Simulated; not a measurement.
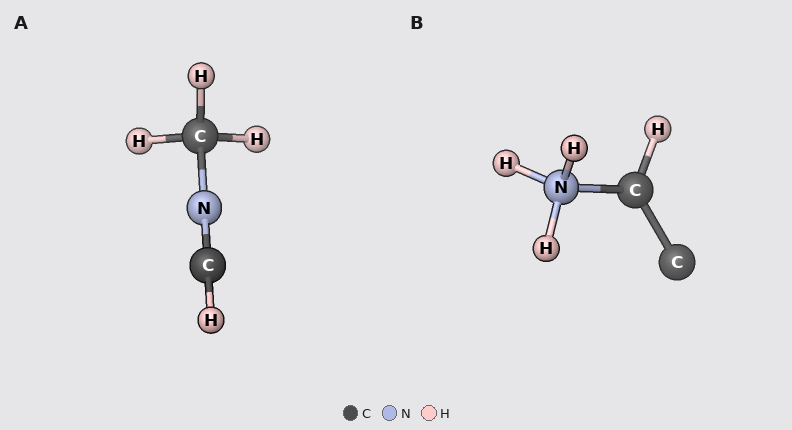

2 stationary structures of one formula. State: charge +1, singlet. Geometries: PBE0-D4/def2-TZVP. Electronic energies: ωB97M-V/def2-TZVPP, without zero-point energy. No frequency run is at hand to confirm each as a minimum. Each is one conformer, not always the lowest.

Which structure is the most stable?

A is lowest (C3v); B lies 73.3 kcal/mol above it (Cs).

Cost: of two timed runs behind this (wB97M-V/def2-TZVPP; inputs of 7 atoms), the shorter took 3.7 s of wall time and the longer 4.3 s, on 2 threads of Arm Neoverse V2. The hosts were shared with other jobs. The program was a development build.
